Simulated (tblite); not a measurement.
Run report: C₃H₈P (charge +1), geometry relaxation (part 2 of 2)

C₃H₈P, charge +1, SMILES C=C[PH2+]C; GFN2-xTB geometry optimisation, gas phase (tblite 0.8.0). It belongs to a series of runs on one base structure; here: nBu replaced by vinyl.

Geometry of the input (Å):
```
C  2.0616  -0.6627  -0.1612
C  0.9718  -0.2182  0.4806
P  -0.5892  -0.4575  -0.3267
C  -1.5623  1.0366  0.0925
H  3.0626  -0.5765  0.2450
H  1.9220  -1.1328  -1.1521
H  1.0681  0.2526  1.4680
H  -1.2428  -1.5473  0.3013
H  -0.4774  -0.6539  -1.7077
H  -2.5227  1.0568  -0.4301
H  -0.9515  1.9373  -0.0496
H  -1.7391  0.9649  1.2140
```

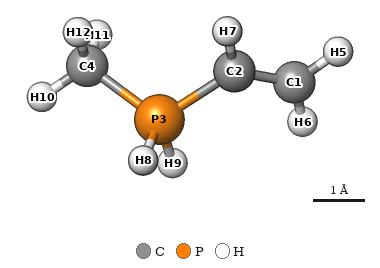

Fig. 1: The geometry at step 76 of the log (ball-and-stick view, seen at a tilt; atoms are numbered from 1 in the order of the input).

**Trajectory as extended XYZ, continued**
```
12
Properties=species:S:1:pos:R:3:forces:R:3 step=54 energy=-341.36614
C     2.1239   -0.6777   -0.1843   -0.0050   0.0020   0.0020
C     1.0299   -0.3234    0.4791   -0.0160  -0.0220   0.0050
P    -0.6089   -0.4017   -0.2372   -0.0240   0.0090  -0.0110
C    -1.6019    1.0586    0.1173   -0.0040   0.0080  -0.0020
H     3.0965   -0.6286    0.2776    0.0100   0.0040   0.0020
H     2.0958   -1.0277   -1.2044    0.0220   0.0080  -0.0110
H     1.0663    0.0238    1.5057    0.0010   0.0070   0.0040
H    -1.2792   -1.5105    0.2326    0.0030   0.0090   0.0160
H    -0.4992   -0.5947   -1.5941    0.0000  -0.0050  -0.0100
H    -2.5936    0.9496   -0.3260    0.0050   0.0130   0.0140
H    -1.1222    1.9510   -0.2905    0.0110  -0.0200  -0.0080
H    -1.7063    1.1807    1.1981   -0.0040  -0.0130  -0.0020
12
Properties=species:S:1:pos:R:3:forces:R:3 step=60 energy=-341.36723
C     2.1217   -0.6638   -0.1819    0.0130   0.0110  -0.0140
C     1.0167   -0.3432    0.4805    0.0280   0.0300  -0.0180
P    -0.6197   -0.4133   -0.2421    0.0190  -0.0130   0.0070
C    -1.5908    1.0613    0.1139    0.0020  -0.0170  -0.0020
H     3.0903   -0.6075    0.2887   -0.0070  -0.0010   0.0110
H     2.1144   -0.9887   -1.2108   -0.0100  -0.0040   0.0030
H     1.0468   -0.0076    1.5120   -0.0170  -0.0250  -0.0040
H    -1.2913   -1.5159    0.2384   -0.0220   0.0100   0.0180
H    -0.5176   -0.6167   -1.5984    0.0090   0.0060   0.0000
H    -2.5935    0.9577   -0.3039   -0.0100   0.0150   0.0090
H    -1.1100    1.9414   -0.3183    0.0070  -0.0120   0.0010
H    -1.6656    1.1957    1.1958   -0.0120   0.0010  -0.0090
12
Properties=species:S:1:pos:R:3:forces:R:3 step=65 energy=-341.36784
C     2.1239   -0.6522   -0.1826    0.0000   0.0040   0.0010
C     1.0131   -0.3512    0.4789   -0.0080  -0.0030  -0.0020
P    -0.6233   -0.4211   -0.2435   -0.0050   0.0030   0.0010
C    -1.5848    1.0603    0.1099   -0.0010   0.0020   0.0000
H     3.0872   -0.5980    0.2988    0.0040   0.0000  -0.0060
H     2.1244   -0.9601   -1.2166   -0.0010   0.0030  -0.0010
H     1.0324   -0.0408    1.5183    0.0040  -0.0060   0.0020
H    -1.3038   -1.5141    0.2469   -0.0010   0.0030   0.0040
H    -0.5246   -0.6264   -1.5999    0.0050  -0.0050   0.0050
H    -2.5975    0.9611   -0.2839   -0.0010  -0.0050  -0.0140
H    -1.1067    1.9310   -0.3428    0.0060   0.0050   0.0000
H    -1.6392    1.2108    1.1905   -0.0010  -0.0010   0.0090
12
Properties=species:S:1:pos:R:3:forces:R:3 step=70 energy=-341.36794
C     2.1239   -0.6506   -0.1832   -0.0030  -0.0050  -0.0040
C     1.0124   -0.3508    0.4774    0.0040  -0.0050   0.0100
P    -0.6245   -0.4212   -0.2432    0.0030  -0.0040   0.0030
C    -1.5850    1.0609    0.1103    0.0060  -0.0040  -0.0040
H     3.0877   -0.5961    0.2971   -0.0010   0.0040   0.0010
H     2.1249   -0.9603   -1.2163   -0.0020   0.0050  -0.0140
H     1.0321   -0.0416    1.5169    0.0010   0.0010   0.0110
H    -1.3050   -1.5128    0.2505   -0.0010   0.0010   0.0020
H    -0.5252   -0.6299   -1.5990   -0.0010  -0.0020   0.0030
H    -2.5955    0.9628   -0.2902    0.0070   0.0060   0.0020
H    -1.1021    1.9316   -0.3382   -0.0040   0.0020   0.0050
H    -1.6424    1.2074    1.1919   -0.0100   0.0010  -0.0130
12
Properties=species:S:1:pos:R:3:forces:R:3 step=76 energy=-341.36849
C     2.1197   -0.6383   -0.1899    0.0130   0.0090   0.0070
C     1.0098   -0.3657    0.4855    0.0060   0.0000  -0.0040
P    -0.6268   -0.4292   -0.2343    0.0020  -0.0010   0.0050
C    -1.5775    1.0626    0.1031   -0.0050   0.0100  -0.0030
H     3.0854   -0.5798    0.2860    0.0050  -0.0110   0.0000
H     2.1202   -0.9255   -1.2305   -0.0170   0.0130   0.0160
H     1.0304   -0.0785    1.5318    0.0140  -0.0050  -0.0080
H    -1.3218   -1.5048    0.2722    0.0030  -0.0170  -0.0030
H    -0.5210   -0.6545   -1.5868   -0.0160   0.0020  -0.0010
H    -2.5836    0.9696   -0.3089   -0.0040   0.0090  -0.0010
H    -1.0863    1.9321   -0.3375    0.0110  -0.0040  -0.0150
H    -1.6473    1.2112    1.1833   -0.0120  -0.0040   0.0050
12
Properties=species:S:1:pos:R:3:forces:R:3 step=81 energy=-341.36901
C     2.1199   -0.6213   -0.1925   -0.0180  -0.0010  -0.0020
C     1.0084   -0.3832    0.4932   -0.0010   0.0100   0.0050
P    -0.6303   -0.4371   -0.2251   -0.0040   0.0010   0.0010
C    -1.5706    1.0670    0.0942   -0.0040  -0.0130   0.0070
H     3.0870   -0.5714    0.2817   -0.0020  -0.0050  -0.0040
H     2.1147   -0.8733   -1.2414    0.0100   0.0020  -0.0080
H     1.0313   -0.1300    1.5476   -0.0030   0.0000   0.0100
H    -1.3353   -1.5022    0.2921    0.0170   0.0000  -0.0020
H    -0.5292   -0.6779   -1.5756   -0.0070   0.0090   0.0040
H    -2.5775    0.9762   -0.3166    0.0000   0.0040  -0.0140
H    -1.0733    1.9284   -0.3567    0.0050  -0.0200   0.0080
H    -1.6439    1.2241    1.1732    0.0070   0.0140  -0.0060
12
Properties=species:S:1:pos:R:3:forces:R:3 step=87 energy=-341.36940
C     2.1158   -0.6100   -0.1964    0.0020  -0.0030  -0.0040
C     1.0071   -0.3899    0.4998   -0.0060  -0.0010  -0.0030
P    -0.6332   -0.4440   -0.2158   -0.0040  -0.0010   0.0020
C    -1.5675    1.0659    0.0901    0.0030   0.0070   0.0000
H     3.0856   -0.5636    0.2723   -0.0010   0.0000   0.0050
H     2.1083   -0.8434   -1.2498   -0.0040   0.0030   0.0010
H     1.0335   -0.1561    1.5591   -0.0070  -0.0010  -0.0120
H    -1.3381   -1.5053    0.3074    0.0060  -0.0080   0.0070
H    -0.5378   -0.6909   -1.5654    0.0060   0.0060   0.0030
H    -2.5680    0.9882   -0.3388    0.0060  -0.0090   0.0060
H    -1.0517    1.9186   -0.3557    0.0050   0.0050   0.0000
H    -1.6528    1.2298    1.1671   -0.0060   0.0030  -0.0060
12
Properties=species:S:1:pos:R:3:forces:R:3 step=92 energy=-341.36948
C     2.1155   -0.6099   -0.1971   -0.0020   0.0020   0.0010
C     1.0069   -0.3905    0.4994    0.0030  -0.0030  -0.0020
P    -0.6335   -0.4438   -0.2143    0.0010   0.0000   0.0000
C    -1.5673    1.0668    0.0897    0.0000  -0.0010   0.0010
H     3.0852   -0.5659    0.2724   -0.0020   0.0010   0.0000
H     2.1075   -0.8396   -1.2513   -0.0010  -0.0010   0.0000
H     1.0328   -0.1594    1.5590    0.0000   0.0000   0.0000
H    -1.3354   -1.5065    0.3107    0.0010   0.0000   0.0010
H    -0.5373   -0.6895   -1.5639    0.0000   0.0000  -0.0020
H    -2.5672    0.9861   -0.3399    0.0010   0.0020  -0.0010
H    -1.0506    1.9190   -0.3564   -0.0020  -0.0010  -0.0010
H    -1.6555    1.2327    1.1658    0.0000   0.0010   0.0030
```

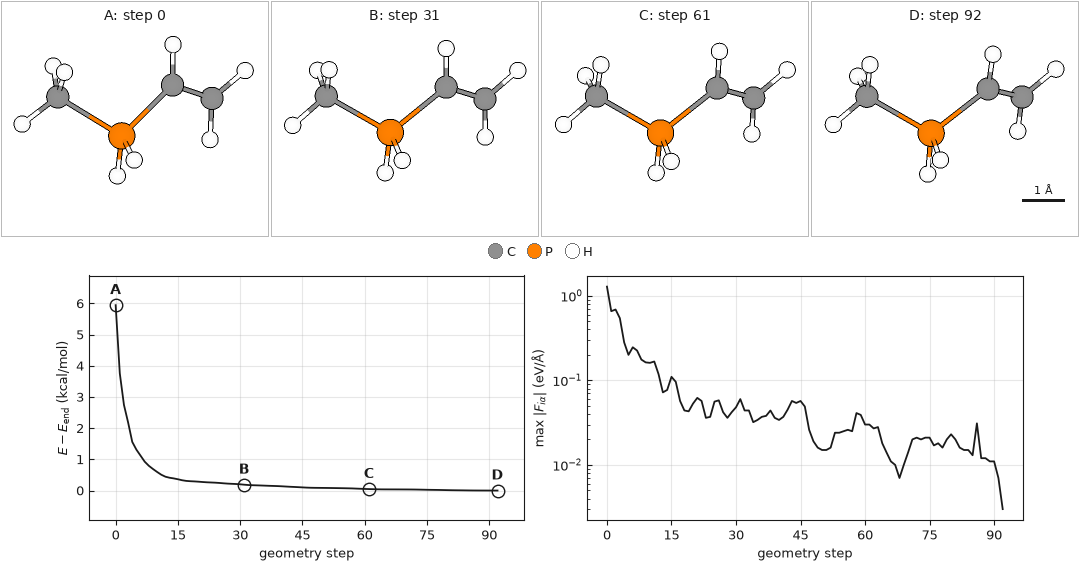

Fig. 2: Frames of the relaxation (ball-and-stick view, seen at a tilt) above the curves, on which the letters mark them (steps are counted from 0).

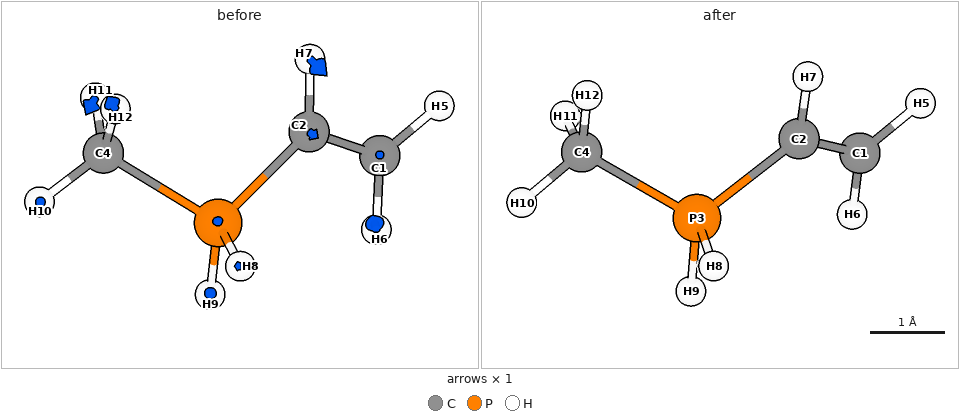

Fig. 3: Before (left) and after (right) the relaxation, at one scale (ball-and-stick view, seen at a tilt). The blue arrows give the displacements, at true length. The atom that moves furthest after the best rigid fit is H7 (0.42 Å). Largest moves by element: H 0.42 Å, C 0.18 Å, P 0.12 Å. Among the contacts that change: C4–H12 1.138 → 1.092 Å, P3–H8 1.417 → 1.378 Å, P3–C4 1.832 → 1.802 Å, C1–H6 1.106 → 1.079 Å. Among the angles that change: P3–C2–H7 123.0° → 114.7°, C2–P3–C4 104.7° → 112.5°, C1–C2–P3 116.9° → 123.5°. After 92 geometry steps the energy has fallen by 5.94 kcal/mol. The largest force component goes from 1.3 to 0.003 eV/Å. (Atoms are counted from 1 in the order of the input.)

**Results in brief**

| quantity | value |
| --- | --- |
| outcome | converged |
| total energy | −341.3695 eV |
| wall time | 0.55 s |
| peak memory | 0.18 GiB |

Hardware: one thread of Arm Neoverse N1. The host was shared with other jobs.
